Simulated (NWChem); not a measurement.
**Run report: WO3, single-point calculation**

System: WO3.
Method: TPSS/def2-SVPD, RKS, core potentials def2-SVPD (NWChem 7.3.0).

A bond length was changed on purpose from its optimised value. The run did not end well.

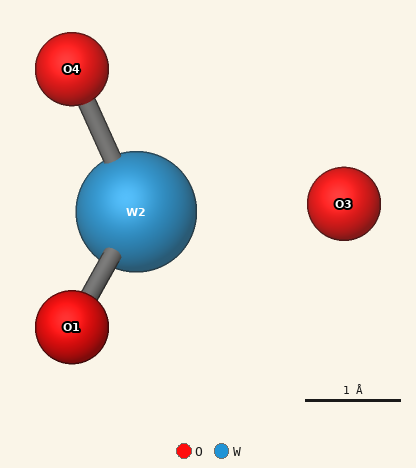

**Figure 1.** The structure as given in the input (ball-and-stick view, seen at a tilt; atoms are numbered from 1 in the order of the input). Sticks mark near contacts. Bond lengths as drawn: O–W 1.72 Å.

Outcome:

| quantity | value |
| --- | --- |
| outcome | stopped at the time limit |
| basis functions | 104 |
| hardware | 1 thread of Intel Xeon @ 2.50GHz (Skylake/Cascade Lake), 160 GiB of memory available, shared host |
| wall time | 2.7 min |
| peak memory | 0.078 GiB |

What went wrong:

The run was cut off by its time limit, so the output is incomplete.

Input:
```python
from ase.io import read
from ase.calculators.nwchem import NWChem

mol = read('sp.xyz')

calc = NWChem(
    label='sp',
    theory='dft',
    memory='2200 mb',
    basis='def2-SVPD',
    basispar='spherical bse',
    dft={'xc': 'xtpss03 ctpss03', 'mult': '1', 'grid': 'fine', 'convergence': 'energy 1e-08', 'iterations': '100', 'mulliken': None},
    task='energy',
    **{'ecp bse': {'W library': 'def2-SVPD'}},
)
mol.calc = calc

e = mol.get_potential_energy()
print(f"E = {e:.6f} eV")
print("dipole (e A):", mol.get_dipole_moment().round(4))
```

File sp.xyz:
```
4

O     -0.668958     0.523097     1.665617
W     -0.797858    -0.025803     0.045417
O      1.071700    -1.143300    -0.433900
O     -0.843658     1.359397    -0.965683
```

File sp.nwi:
```
title "sp"

permanent_dir sp

scratch_dir sp

start sp

geometry units angstrom nocenter noautosym noautoz
  O  -6.6895800000000005e-01 5.2309700000000003e-01 1.6656169999999999e+00
  W  -7.9785799999999996e-01 -2.5803000000000000e-02 4.5416999999999999e-02
  O  1.0717000000000001e+00 -1.1433000000000000e+00 -4.3390000000000001e-01
  O  -8.4365800000000002e-01 1.3593970000000000e+00 -9.6568299999999996e-01
end

memory 2200 mb

basis spherical bse noprint
   * library def2-SVPD
end

dft
  xc xtpss03 ctpss03
  mult 1
  grid fine
  convergence energy 1e-08
  iterations 100
  mulliken
end
ecp bse
  W library def2-SVPD
end

task dft energy
```

Run as:
```bash
export ASE_NWCHEM_COMMAND="nwchem PREFIX.nwi > PREFIX.nwo"
python run.py
```
